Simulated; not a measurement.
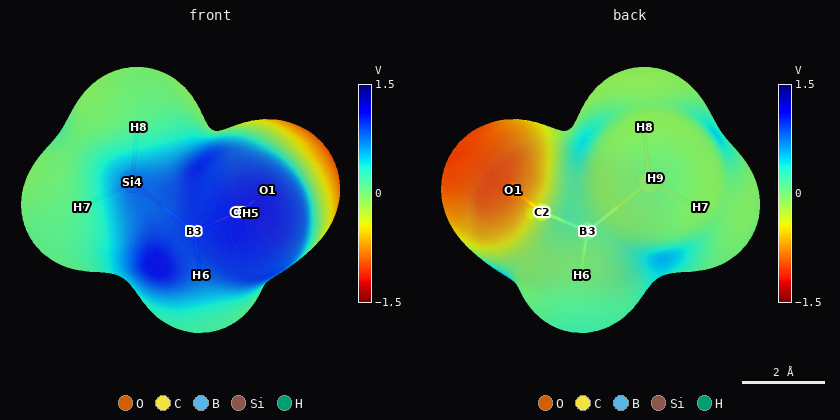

Figure 1: CH5BOSi (SMILES O=CB[SiH3]). The electrostatic potential painted on the density surface at 0.001 e/bohr³, seen from the front and from behind; red is negative and blue positive.

Geometry: PBE0-D4/def2-TZVP.

Computed with RKS PBE0-D4/def2-TZVPP.

Input

```
crystal:
  periodic: [false, false, false]
  atoms:
    - {symbol: O, position_ang: [1.059957, 1.660630, -0.887410]}
    - {symbol: C, position_ang: [0.382859, 0.824095, -1.467684]}
    - {symbol: B, position_ang: [-0.549870, 0.473832, -0.302071]}
    - {symbol: Si, position_ang: [-0.033940, -0.896989, 1.073890]}
    - {symbol: H, position_ang: [0.558734, 0.558867, -2.523881]}
    - {symbol: H, position_ang: [-1.528903, 1.149270, -0.182923]}
    - {symbol: H, position_ang: [-1.009056, -2.021219, 0.959655]}
    - {symbol: H, position_ang: [1.333026, -1.442572, 0.858313]}
    - {symbol: H, position_ang: [-0.124408, -0.352215, 2.455012]}
basis:
  gaussian: {orbitals: def2-TZVPP}
hamiltonian: {xc: pbe0, dispersion: d4}
output: {orbitals: {seedname: orbitals}}
```

Launched as:

```sh
dft run in.yaml --threads 2 --pin off --events-out ev --progress --plain --max-ram 4352MiB
```

### Where is the surface potential most negative and most positive?

The most negative region (about −1.0 V, or −23 kcal/mol for a unit charge) lies over O1, the most positive (about +1.1 V, or +25 kcal/mol for a unit charge) over B3 and H5. O1 is a likely acceptor of a hydrogen bond.

Run time: a run of the PBE0-D4/def2-TZVPP single point behind this (9 atoms in its input) took 3 s of wall time on 2 threads of Arm Neoverse V1. The host was shared, so the time is rough. The program was a development build.
